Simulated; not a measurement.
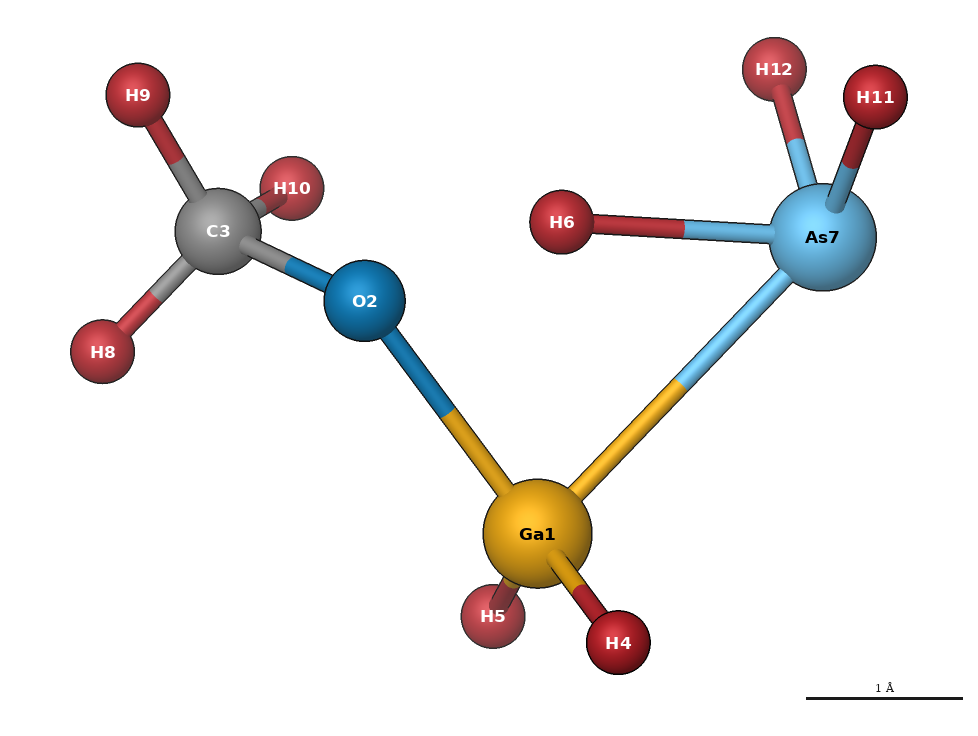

Orthographic view with a scale bar. The computed structure is the end point of a PBE0-D4/def2-TZVP saddle-point search.

Write Cartesian coordinates in Å in the frame of the picture: x to the right, y up, z towards the viewer, origin at the mean of the atomic positions.

```xyz
12
CH8AsGaO
Ga   0.35  -1.51   0.29
O   -0.76  -0.01   0.71
C   -1.71   0.43  -0.23
H    0.87  -2.21   1.57
H    0.06  -2.05  -1.15
H    0.51   0.49   0.42
As   2.19   0.40  -0.10
H   -2.45  -0.34  -0.44
H   -2.22   1.31   0.16
H   -1.23   0.71  -1.18
H    2.53   1.30   1.06
H    1.88   1.48  -1.11
```

Run time: a run of the calculation behind this (12 atoms in its input) took 9.3 s (wall time) on 8 threads of Arm Neoverse V2. The host was shared with other jobs. The program was a development build.
